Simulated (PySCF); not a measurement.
The calculation's input:

```
{"job": {"kind": "nmr", "xc": "PBE0", "basis": "pcSseg-1"}, "charge": 0, "multiplicity": 1}
C     -2.591218     0.409439    -0.190481
C     -1.096636     0.123028    -0.343358
C     -0.758581    -1.182795     0.380838
C      0.666465    -1.709711     0.177750
O      1.623944    -1.086406     1.009429
C      2.471397    -0.151838     0.366628
Si     1.533383     1.360307    -0.358493
Cl     1.617559     1.270645    -2.385408
C     -0.284724     1.309773     0.195206
H     -2.865955     1.314100    -0.728803
H     -2.845367     0.542346     0.859440
H     -3.182716    -0.413985    -0.585319
H     -0.882753    -0.003284    -1.411051
H     -1.445792    -1.956356     0.030501
H     -0.918584    -1.054723     1.453627
H      0.682711    -2.770965     0.455365
H      0.957326    -1.628201    -0.876510
H      3.069192    -0.664053    -0.401929
H      3.163261     0.168539     1.147370
H      2.183560     2.606349     0.051338
H     -0.768608     2.233131    -0.132056
H     -0.338274     1.304047     1.285070
```

Command:

```sh
OMP_NUM_THREADS=1 python probes_run.py task.json out
```

Geometry: GFN2-xTB.

Computed with PBE0/pcSseg-1, SCF density, gas phase, non-relativistic in PySCF 2.14.0.

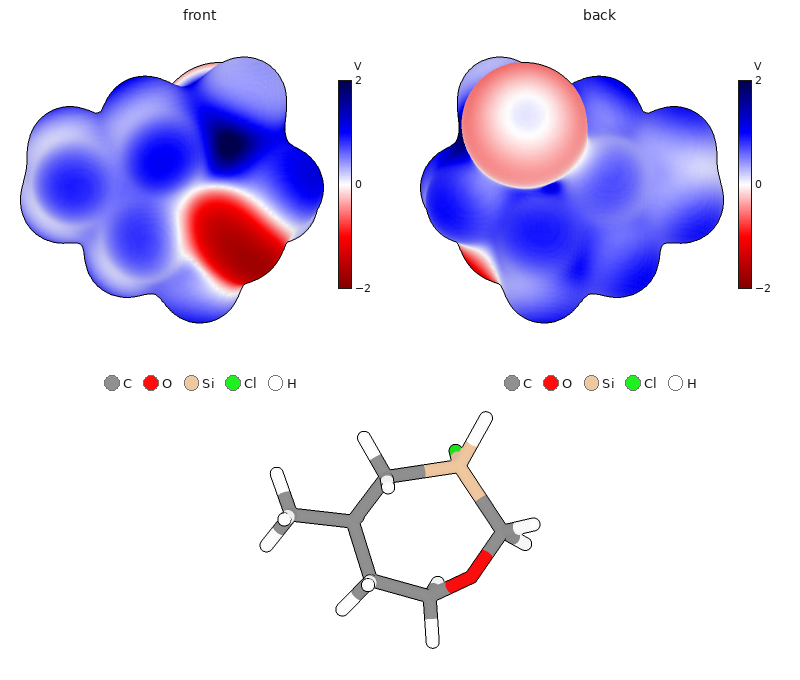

C6H13ClOSi. The molecular electrostatic potential painted on the density surface at 0.004 e/bohr³, seen from the front and from behind; the colour scale runs from red (negative) to blue (positive). The bare structure is drawn below in the same view.

### Which sites attract a positive test charge, and which a negative one?

A positive charge is drawn to the negative regions and a negative charge to the positive ones. The most negative region (about −1.7 V, or −39 kcal/mol for a unit charge) lies over O5, the most positive (about +1.9 V, or +44 kcal/mol for a unit charge) over Si7. O5 is a likely acceptor of a hydrogen bond.

### How polar is the molecule by this calculation?

Its dipole moment is 1.00 D.

Cost: the PBE0/pcSseg-1 NMR shielding run behind this (22 atoms in its input) took 2 min of wall time on one thread of Arm Neoverse N1, with a peak memory of 1.1 GiB. The host was shared, so the time is rough.
